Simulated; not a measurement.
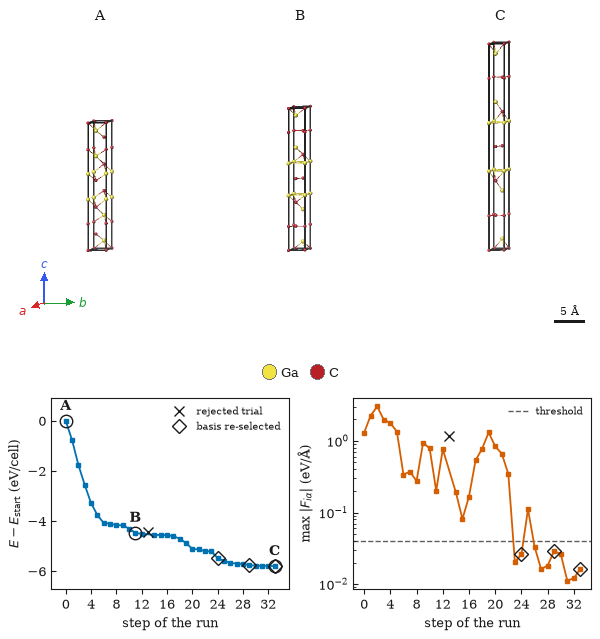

Frames of a relaxation of solid Ga2C3 (built on the tetradymite_166 type) (coarse preliminary run), marked on the history of the run. A ball-and-stick model of the conventional cell (3 times the calculation's cell), seen slightly off an axis. Lengths and directions refer to the drawn axes.

Case: tetradymite type (R-3m, No. 166).

Computed with DFT PBE, scalar-relativistic, plane waves, PAW.

Input file:
```yaml
crystal:
  lattice:
    - [1.54029274, 0.889288428, 7.140038172]
    - [-1.54029274, 0.889288428, 7.140038172]
    - [0.0, -1.7785768561, 7.140038172]
  atoms:
    - { symbol: Ga, position: [0.4, 0.4, 0.4] }
    - { symbol: Ga, position: [0.6, 0.6, 0.6] }
    - { symbol: C, position: [0.0, 0.0, 0.0] }
    - { symbol: C, position: [0.2095, 0.2095, 0.2095] }
    - { symbol: C, position: [0.7905, 0.7905, 0.7905] }
basis:
  ecutwfc: 420
kpoints:
  mp_grid: { grid: [6, 6, 6] }
hamiltonian:
  xc: pbe
scf:
  occupations: { method: gaussian, width: 0.1 }
  lower_state_search: "off"
output:
  forces: true
  stress: true
  eigenvalues: true
relax:
  adjacent_minimum: "off"
  f_tol: 0.04
  max_steps: 70
  cell: { stress_tol: 0.4 }
```

Launched with:
```bash
dft run input.yaml --threads 1 --pin off --max-ram 2560MiB --backend cpu --events-out ev --progress --plain --runs-dir out
```

> What happens along the run?

The energy falls by 5.793 eV per cell of the calculation in 29 accepted moves (33 points after the start). Largest force component: 1.3 eV/Å at the start, 0.016 eV/Å at the end. The pressure goes from −10.36 to 0.06 GPa. The line search rejected the trial step at point 13 of the run, counted from 0. At 3 points the geometry stayed and the basis and grid were re-selected for the new cell (energy shift of 0.258 eV per cell of the calculation at most each time). The largest moves relative to the cell, 1.48 Å, are those of C4 and C5. C4 goes along −c. Largest moves by element: C 1.48 Å, Ga 0.58 Å. The volume changes by +13.8 %, with a = b 3.081 → 2.585 Å (−16.1 %), c 21.420 → 34.624 Å (+61.6 %). Some distances before and after: Ga1–C5 2.159 → 4.310 Å, C4–C5 2.555 → 1.492 Å, Ga1–Ga1 3.081 → 2.585 Å. New near contacts form: C4–C5 (2.56 → 1.49 Å). Near contacts open: Ga1–C5 (2.16 → 4.31 Å), Ga2–C4 (2.16 → 4.31 Å). Bond angles that change, for instance: C3–Ga2–C3 85.0° → 69.0°, Ga1–C3–Ga1 85.0° → 69.0°, Ga1–C3–Ga2 95.0° → 111.0°. The space group stays R-3m (No. 166). Cost: 3.7 min on 1 thread of Intel(R) Xeon(R) Platinum 8259CL CPU @ 2.50GHz (Skylake/Cascade Lake), with other jobs on the host, peak memory 0.42 GiB. Energy changes below include the shifts from bases selected anew. From step 0 to 11: C atoms move most (1.00 Å), volume −8.4 %, energy −4.462 eV per cell of the calculation. From step 11 to 33: Ga atoms move most (0.13 Å), volume +24.2 %, energy −1.331 eV per cell of the calculation.

```tsv
step	E − E(0), meV/atom	largest force component, eV/Å	pressure, GPa	volume, Å³/atom	note
0	0.00	1.2995	-10.36	11.736	
1	-153.59	2.2604	-9.98	11.122	
2	-351.55	3.0286	-9.23	10.514	
3	-510.07	1.9733	-3.92	9.836	
4	-655.75	1.7767	5.25	9.209	
5	-750.64	1.3511	9.40	9.093	
6	-814.28	0.3391	3.98	9.452	
7	-818.33	0.3717	3.04	9.525	
8	-831.21	0.2748	0.42	9.744	
9	-831.95	0.9454	1.17	9.837	
10	-858.39	0.7847	-1.07	10.266	
11	-892.40	0.2014	-0.75	10.754	
12	-900.35	0.7662	0.92	11.017	
14	-907.85	0.1911	0.57	11.051	
15	-909.74	0.0813	-0.03	11.236	
16	-910.37	0.1669	0.09	11.230	
17	-918.71	0.5332	1.33	11.039	
18	-938.40	0.7780	2.47	11.011	
20	-1019.99	0.8382	7.68	10.588	
21	-1024.78	0.6648	3.97	10.433	
22	-1037.69	0.3455	-2.96	10.978	
23	-1040.58	0.0204	0.02	10.796	
25	-1116.31	0.1113	2.79	11.143	
26	-1130.77	0.0334	1.36	11.564	
27	-1138.28	0.0162	0.43	11.968	
28	-1140.00	0.0182	-0.10	12.285	
29	-1150.49	0.0291	0.84	12.285	same geometry, new basis
31	-1155.17	0.0111	0.20	13.113	
32	-1154.77	0.0121	-0.04	13.359	
33	-1158.55	0.0163	0.06	13.359	same geometry, new basis
```

Limits of the set-up: without a dispersion correction the spacing of layers or molecules that only dispersion holds together is unreliable.
